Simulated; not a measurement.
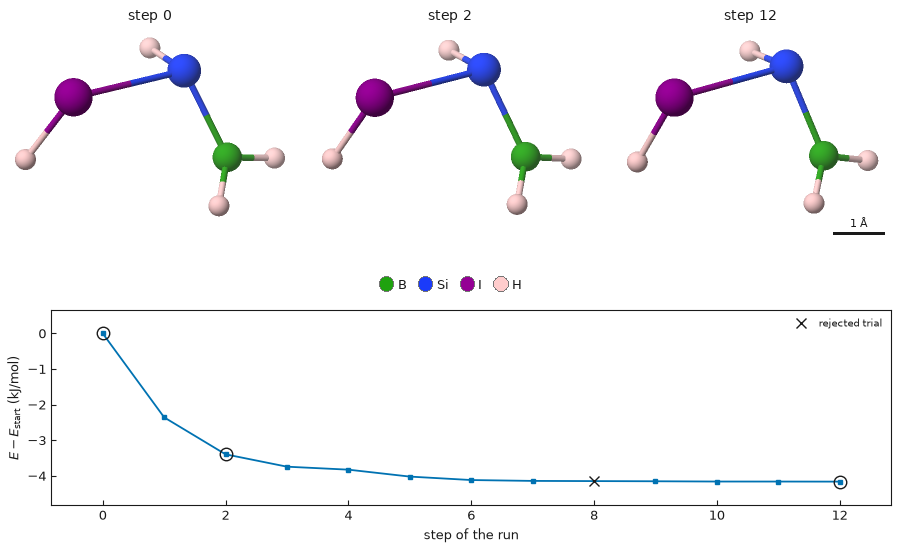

Frames of a relaxation of BSiH$_{4}$I, marked on the history of the run. Style: ball-and-stick. Shown at a tilt.

Computed with RKS PBE0-D4/def2-TZVP.

The input:
```yaml
crystal:
  periodic: [false, false, false]
  atoms:
    - {symbol: B, position_ang: [-0.991590, -0.092527, -0.382922]}
    - {symbol: Si, position_ang: [0.853297, 0.368634, 0.047024]}
    - {symbol: I, position_ang: [1.898229, -1.841652, 1.056869]}
    - {symbol: H, position_ang: [-1.386137, -1.221429, -0.613648]}
    - {symbol: H, position_ang: [-1.722080, 0.840895, -0.680728]}
    - {symbol: H, position_ang: [0.917690, 1.185220, 1.327229]}
    - {symbol: H, position_ang: [1.003178, -2.604456, 2.263385]}
basis:
  gaussian: {orbitals: def2-TZVP}
hamiltonian: {xc: pbe0, dispersion: d4}
relax: {f_tol: 0.005, max_steps: 200}
```

Run as
```bash
dft run in.yaml --threads 2 --pin off --events-out ev --progress --plain --max-ram 4352MiB
```

Describe the path.

The atom that moves furthest after the best rigid fit is H7 (0.26 Å). Largest moves by element: H 0.26 Å, Si 0.11 Å, B 0.08 Å, I 0.03 Å. Some distances before and after: I3–H7 1.685 → 1.634 Å, B1–H4 1.218 → 1.198 Å, Si2–I3 2.645 → 2.663 Å, Si2–H6 1.520 → 1.506 Å. Bond angles that change, for instance: B1–Si2–H6 110.7° → 104.6°, B1–Si2–I3 105.1° → 100.0°, Si2–I3–H7 116.2° → 111.4°. Over 11 accepted moves (12 points after the start) the energy falls by 4.16 kJ/mol. The largest force component goes from 0.44 to 0.0024 eV/Å. The line search rejected the trial step at point 8 of the run, counted from 0. From step 0 to 2: H7 moves most (0.15 Å), energy −3.39 kJ/mol. From step 2 to 12: H7 moves most (0.12 Å), energy −0.77 kJ/mol.

| step | E − E(0), kJ/mol | largest force component, eV/Å | note |
| --- | --- | --- | --- |
| 0 | 0.00 | 0.4418 |  |
| 1 | -2.36 | 0.3862 |  |
| 2 | -3.39 | 0.1688 |  |
| 3 | -3.74 | 0.0736 |  |
| 4 | -3.82 | 0.1248 |  |
| 5 | -4.02 | 0.0579 |  |
| 6 | -4.12 | 0.0266 |  |
| 7 | -4.14 | 0.0158 |  |
| 8 | -4.14 | 0.0195 | rejected |
| 9 | -4.15 | 0.0159 |  |
| 10 | -4.16 | 0.0134 |  |
| 11 | -4.16 | 0.0055 |  |
| 12 | -4.16 | 0.0024 |  |

Timing: the PBE0-D4/def2-TZVP run behind this (7 atoms in its input) took 40 s on 2 threads of Arm Neoverse V2. The host was shared, and the program was a development build.
